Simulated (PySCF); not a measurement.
# One shape, several levels: GeCNClF2 (SMILES N#[C][Ge]([F])([F])[Cl])

We compute a comparison of 4 runs (BP86/cc-pVDZ, BP86/cc-pCVDZ, BP86/cc-pwCVDZ, BP86/cc-pVTZ) of GeCNClF2. Input form: a Python script.

The results are computed with PySCF 2.14.0.

**1. Starting point**

GeCNClF2 has 6 atoms, charge 0, and is taken as a singlet. SMILES: `N#[C][Ge]([F])([F])[Cl]`. The coordinates come from a PBE0-D4/def2-TZVP relaxation.

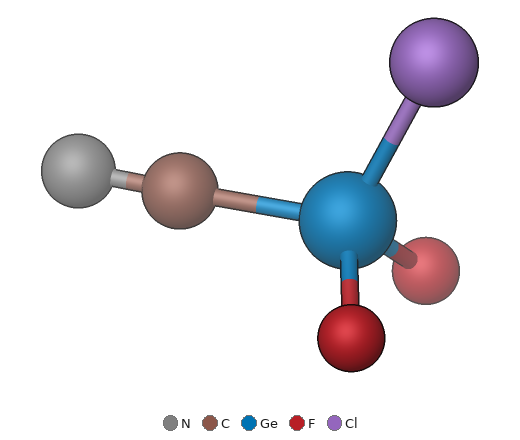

Viewed from a chosen angle; nitrogen grey, carbon brown, germanium blue, fluorine red, chlorine purple.

**2. A single-point energy at BP86/cc-pVDZ (run 1)**

The input, input.py:

```python
# N#[C][Ge]([F])([F])[Cl]
from pyscf import gto, dft

system = gto.M(
    atom='''
N      1.817000    -1.347500     1.163500
C      1.001600    -0.757600     0.607200
Ge    -0.350800     0.236400    -0.280000
F     -1.525300    -0.850200    -0.860400
F      0.340300     0.993000    -1.639000
Cl    -1.240700     1.662000     0.962600
''',
    verbose=3,
    max_memory=1860,
    spin=0,
    basis='cc-pvdz',
)

mf = dft.RKS(system)
mf.xc = 'bp86'
mf.grids.level = 4
mf.conv_tol = 1e-10
mf.kernel()
if not mf.converged:
    mf = mf.newton().run(mf.mo_coeff, mf.mo_occ)

energy = mf.e_tot
print(f'total energy: {energy:.8f} hartree')
```

Started as:

```
$ OMP_NUM_THREADS=1 python input.py
```

The log of the run:

```text
converged SCF energy = -2830.11973361812
total energy: -2830.11973362 hartree
```

Wall time 44 s (1 thread of Intel Xeon at 2.50GHz (Skylake/Cascade Lake), shared host); peak memory 0.53 GiB.

**3. The energy at BP86/cc-pCVDZ (run 2)**

The input, job.py:

```python
# N#[C][Ge]([F])([F])[Cl]
from pyscf import gto, dft

mol = gto.M(
    atom='''
N      3.433632    -2.546406     2.198696
C      1.892750    -1.431657     1.147442
Ge    -0.662916     0.446731    -0.529123
F     -2.882399    -1.606645    -1.625920
F      0.643074     1.876498    -3.097261
Cl    -2.344583     3.140725     1.819050
''',
    unit='bohr',
    basis='cc-pcvdz',
    max_memory=1860,
    verbose=3,
)

mf = dft.RKS(mol)
mf.xc = 'bp86'
mf.conv_tol = 1e-10
mf.grids.level = 4
mf.kernel()
if not mf.converged:
    mf = mf.newton().run(mf.mo_coeff, mf.mo_occ)

e_final = mf.e_tot
print('E = %.10f Eh' % e_final)
```

Started as:

```
$ OMP_NUM_THREADS=1 python job.py
```

The log of the run:

```text
converged SCF energy = -2830.13952471387
E = -2830.1395247139 Eh
```

It took 72 s on 1 thread of Intel Xeon at 2.50GHz (Skylake/Cascade Lake), shared host; peak memory 0.92 GiB.

**4. The energy at BP86/cc-pwCVDZ (run 3)**

The input, input.py:

```python
from pyscf import gto, dft

mol = gto.M(
    atom='''
N    1.817000  -1.347500   1.163500
C    1.001600  -0.757600   0.607200
Ge  -0.350800   0.236400  -0.280000
F   -1.525300  -0.850200  -0.860400
F    0.340300   0.993000  -1.639000
Cl  -1.240700   1.662000   0.962600
''',
    verbose=3,
    max_memory=1860,
    charge=0,
    spin=0,
    basis='cc-pwcvdz',
)

calc0 = dft.RKS(mol)
calc0.xc = 'bp86'
calc0.conv_tol = 1e-10
calc0.grids.level = 4
calc0.kernel()
if not calc0.converged:
    calc0 = calc0.newton().run(calc0.mo_coeff, calc0.mo_occ)

energy = calc0.e_tot
print(f'total energy: {energy:.8f} hartree')
```

Started as:

```
$ OMP_NUM_THREADS=1 python input.py
```

The log of the run:

```text
converged SCF energy = -2830.14772571263
total energy: -2830.14772571 hartree
```

Wall time 71 s (1 thread of Intel Xeon at 2.50GHz (Skylake/Cascade Lake), shared host); peak memory 0.93 GiB.

**5. The energy at BP86/cc-pVTZ (run 4)**

The input, geometry.xyz:

```xyz
6

N      1.817000    -1.347500     1.163500
C      1.001600    -0.757600     0.607200
Ge    -0.350800     0.236400    -0.280000
F     -1.525300    -0.850200    -0.860400
F      0.340300     0.993000    -1.639000
Cl    -1.240700     1.662000     0.962600
```

The input, calc.py:

```python
from pyscf import gto, dft

system = gto.Mole()
system.atom = 'geometry.xyz'
system.max_memory = 1860
system.basis = 'cc-pvtz'
system.verbose = 3
system.charge = 0
system.build()

mf = dft.RKS(system, xc='bp86')
mf.conv_tol = 1e-10
mf.grids.level = 4
mf.kernel()
if not mf.converged:
    mf = mf.newton().run(mf.mo_coeff, mf.mo_occ)

e_final = mf.e_tot
print('E(%s) = %.9f' % ('BP86', e_final))
```

Started as:

```
$ OMP_NUM_THREADS=1 python calc.py
```

The log of the run:

```text
converged SCF energy = -2830.31910103698
E(BP86) = -2830.319101037
```

Run time: 1.8 min. Hardware: 1 thread of Intel Xeon at 2.50GHz (Skylake/Cascade Lake), shared host; peak memory 1.8 GiB.

**6. All runs side by side**

```csv
run,level,energy (Eh),dipole moment (D),HOMO energy (eV),LUMO energy (eV),wall time
1,BP86/cc-pVDZ,-2830.119734,1.51,-9.07,-2.65,44 s
2,BP86/cc-pCVDZ,-2830.139525,1.50,-9.09,-2.66,72 s
3,BP86/cc-pwCVDZ,-2830.147726,1.52,-9.11,-2.68,71 s
4,BP86/cc-pVTZ,-2830.319101,1.73,-9.23,-2.77,1.8 min
```

**7. Results**

| quantity | value |
| --- | --- |
| run 4: total energy | -2830.31910 Eh |
| run 4: dipole moment | 1.73 D |
| run 4: HOMO energy | -9.23 eV |
| run 4: LUMO energy | -2.77 eV |
| run 4: HOMO–LUMO gap | 6.46 eV |

In words: The dipole moment (its size) runs from 1.50 D (BP86/cc-pCVDZ) to 1.73 D (BP86/cc-pVTZ). The HOMO–LUMO gap runs from 6.42 eV (BP86/cc-pVDZ) to 6.46 eV (BP86/cc-pVTZ). All runs together took 4.9 min, the longest 1.8 min.
